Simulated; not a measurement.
# Counting the atoms in a cell of Sc

Sc (space group Cmcm, No. 63), with a = 3.211 Å, b = 11.809 Å and c = 4.980 Å. Cell and atoms were relaxed with PBEsol.

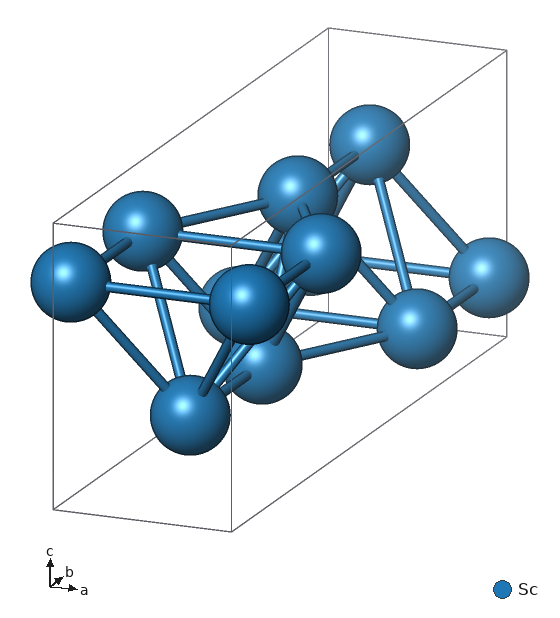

The picture shows more atoms than one cell owns: a corner is shared by eight cells, an edge by four and a face by two. That gives:

| element | place | drawn | share of each | atoms |
| --- | --- | --- | --- | --- |
| Sc | on a face | 8 | 1/2 | 4 |
| Sc | inside | 4 | 1 | 4 |

So the cell holds 8 Sc.

Its volume is 188.84 Å³ and the atoms in it weigh 359.65 u, so the density is 359.65 × 1.6605 / 188.84 = 3.16 g/cm³.

This arrangement was built for the calculation; it isn't taken from a measured crystal.

Cost of the run (cell relaxation, PBEsol, Sc, 4 atoms, k-mesh 14×8×8, cutoff 420 eV): 53 s of wall time on 8 threads of Arm Neoverse V2, shared host.
